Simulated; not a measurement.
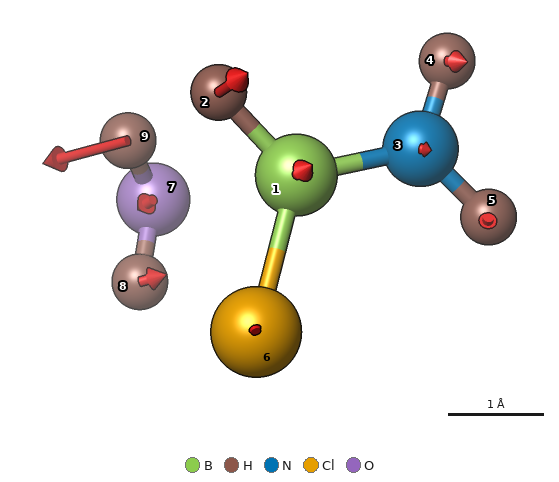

A relaxation of BNH₅OCl. The starting structure is drawn; red arrows show the displacements, 2 times their true length. The two geometries are superimposed by the best rigid fit.

The picture is a ball-and-stick view, seen at a tilt.

The run was meant to prepare an end point of a later path (reaction) calculation, from a guessed geometry; whether the relaxed structure still is that end point isn't judged here.

All numbers below come from RKS PBE/def2-SVP. Set-up: no spin polarisation; force threshold 0.03 eV/Å; at most 50 steps.

### Which element moves most?

Hydrogen: up to 0.58 Å, against 0.16 Å for boron.

### What happened in the run?

The energy falls by 1.50 kcal/mol in 10 accepted moves (11 points after the start). Largest force component: 0.65 eV/Å at the start, 0.019 eV/Å at the end. The line search rejected the trial step at point 2 of the run, counted from 0. The largest move after the best rigid fit is that of H9, 0.58 Å. By element the largest moves are H 0.58 Å, B 0.16 Å, O 0.15 Å, N 0.07 Å, Cl 0.05 Å. Among the contacts that change: O7–H9 0.990 → 0.976 Å, B1–H2 1.200 → 1.211 Å. The run took 20 s on 2 threads of Arm Neoverse V1, with other jobs on the host, peak memory 0.14 GiB.
